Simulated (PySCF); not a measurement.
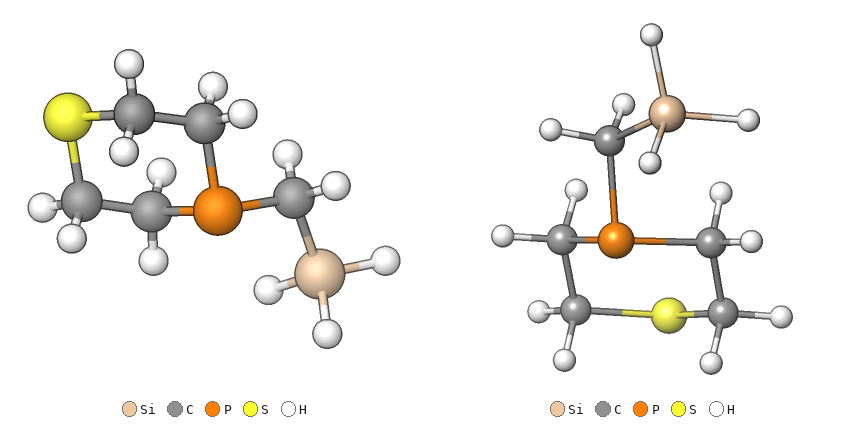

The same structure drawn twice, from different directions.

What is the molecular formula?

Answer. C₅H₁₃PSSi, 21 atoms: 5 carbon, 13 hydrogen, 1 phosphorus, 1 sulfur and 1 silicon.

Does it have rings?

Answer. Independent rings (smallest set): 1 of 6 members.

More results for the same structure follow; atom numbers are the same in all pictures, views and colours differ. The computed structure is the end point of a PBE0-D3(BJ)/def2-SVP optimisation. No frequency run is at hand to confirm it as a minimum.

## Geometry

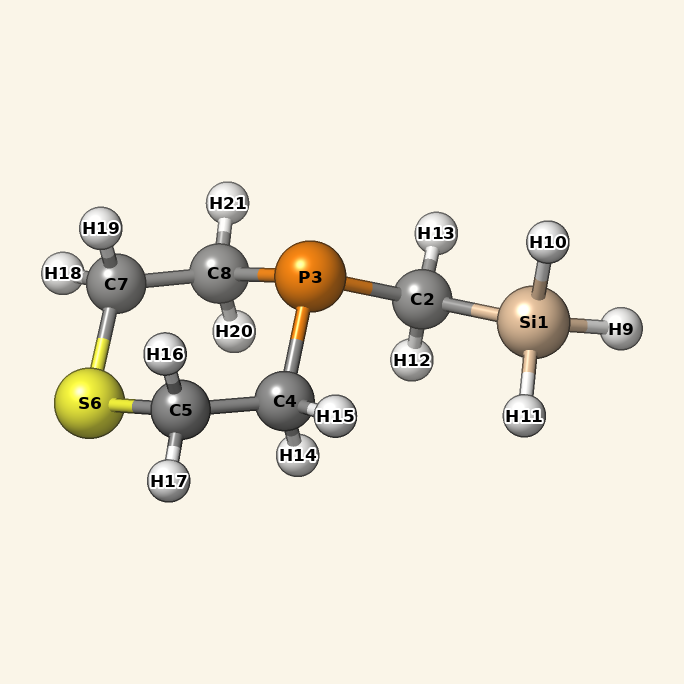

The atoms are numbered. No frequency run is at hand to confirm it as a minimum.

Give the bond lengths. Leave out bonds to hydrogen.

```
  bond  length (Å)   order
Si1–C2       1.887  single
 C2–P3       1.853  single
 P3–C4       1.861  single
 P3–C8       1.862  single
 C4–C5       1.524  single
 C5–S6       1.815  single
 S6–C7       1.815  single
 C7–C8       1.523  single
```

## Ring current

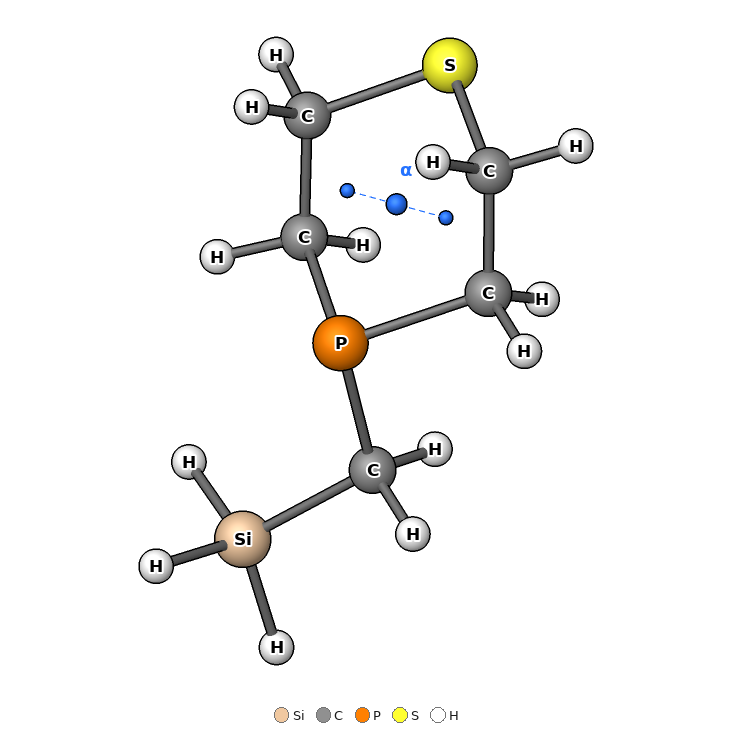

The small points mark where nucleus-independent chemical shifts (NICS) were computed: at the centre of each lettered ring and 1 Å above and below it. No frequency run is at hand to confirm it as a minimum. Method: GIAO PBE0/pcSseg-1 NMR shielding, non-relativistic, gas phase (PySCF 2.14.0).

Give NICS(0), NICS(1) and the out-of-plane component NICS(1)zz for each ring (means of the two sides).

```
ring  members  NICS(0)  NICS(1)  NICS(1)zz
   α     C4PS     −3.5     −2.4        4.7
```

Values in ppm.

What do the values say about the ring currents?

Answer. Ring α: weak, as in a non-aromatic ring. NICS is one index among several.

## NMR shielding

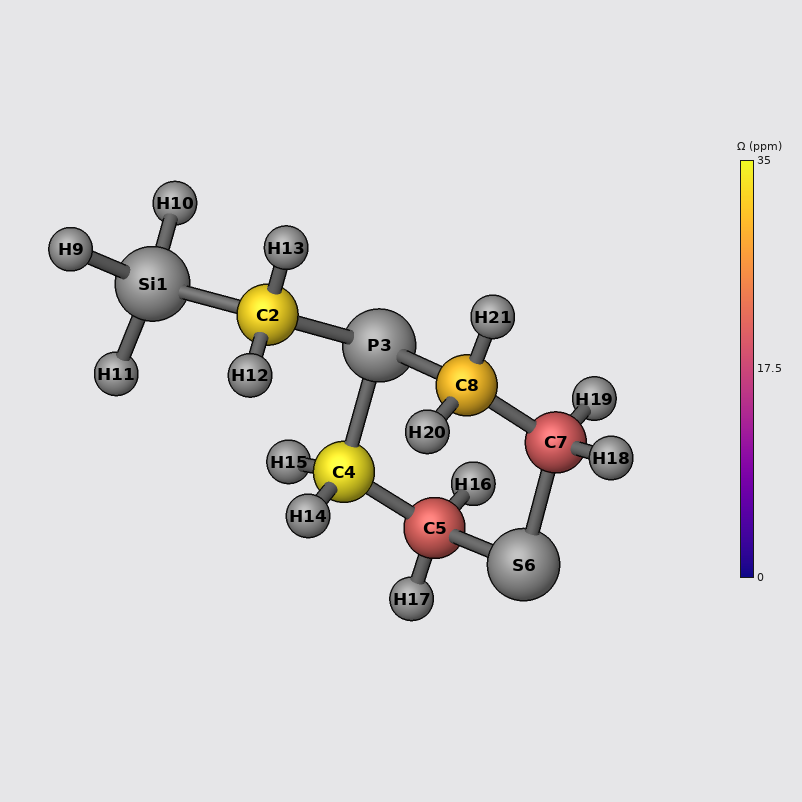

The C atoms are coloured by the span of their shielding tensor. No frequency run is at hand to confirm it as a minimum. Properties computed with GIAO PBE0/pcSseg-1 NMR shielding, non-relativistic, gas phase (PySCF 2.14.0). Principal shieldings σ11 ≤ σ22 ≤ σ33, span Ω = σ33 − σ11, skew κ = 3(σiso − σ22)/Ω.

Give the shielding tensors of the C atoms.

```json
{"atom": "C2", "σ11": "160.0", "σ22": "170.7", "σ33": "192.5", "σiso": "174.4", "Ω": "32.5", "κ": "0.34"}
{"atom": "C4", "σ11": "133.0", "σ22": "155.8", "σ33": "166.6", "σiso": "151.8", "Ω": "33.6", "κ": "−0.36"}
{"atom": "C5", "σ11": "141.9", "σ22": "150.5", "σ33": "163.0", "σiso": "151.8", "Ω": "21.2", "κ": "0.18"}
{"atom": "C7", "σ11": "142.1", "σ22": "150.5", "σ33": "162.9", "σiso": "151.8", "Ω": "20.8", "κ": "0.19"}
{"atom": "C8", "σ11": "130.4", "σ22": "153.9", "σ33": "160.8", "σiso": "148.4", "Ω": "30.4", "κ": "−0.54"}
```

Shieldings and span in ppm.

## Dipole moment

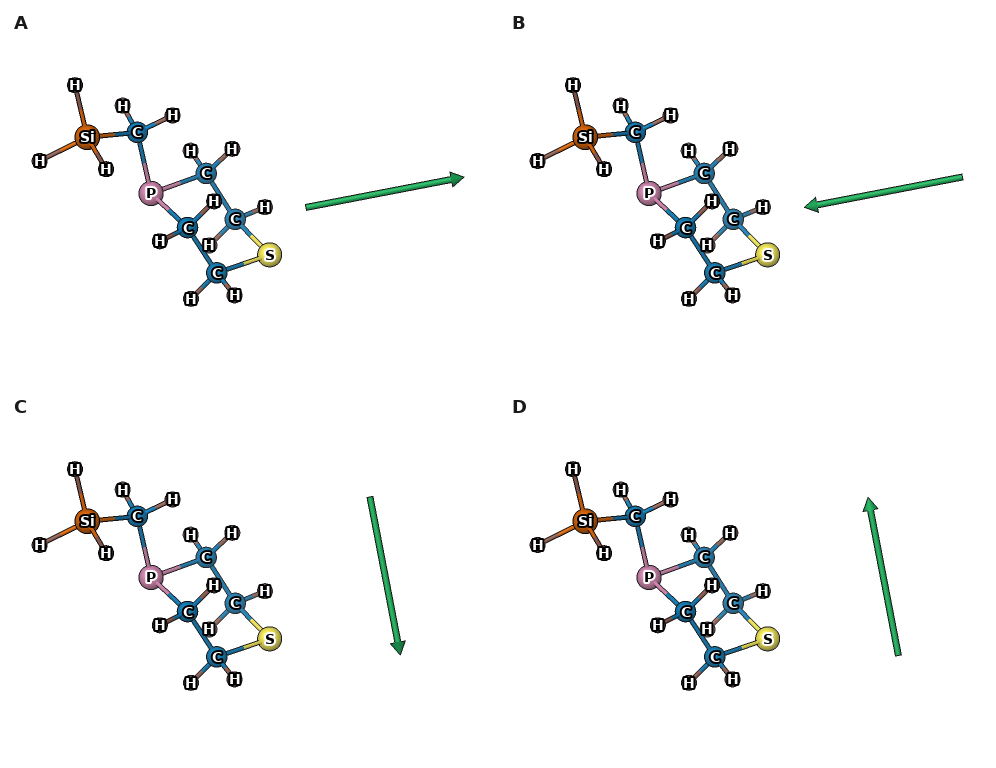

The same molecule four times, each with an arrow. No frequency run is at hand to confirm it as a minimum. Method: PBE0/pcSseg-1 in tetrahydrofuran (IEF-PCM) (PySCF 2.14.0).

Which arrow points along the dipole moment, from the negative to the positive end?

Answer. D. The dipole moment is 1.51 D.

Wall time of the runs with 21 atoms in the input: PBE0/pcSseg-1 NMR shielding (2 runs), 41 to 44 s each; PBE0-D3(BJ)/def2-SVP geometry optimisation, 1.7 min. They ran on one thread of Arm Neoverse V1. The times give a sense of scale, and aren't a controlled comparison. The hosts were shared, so the times are rough.
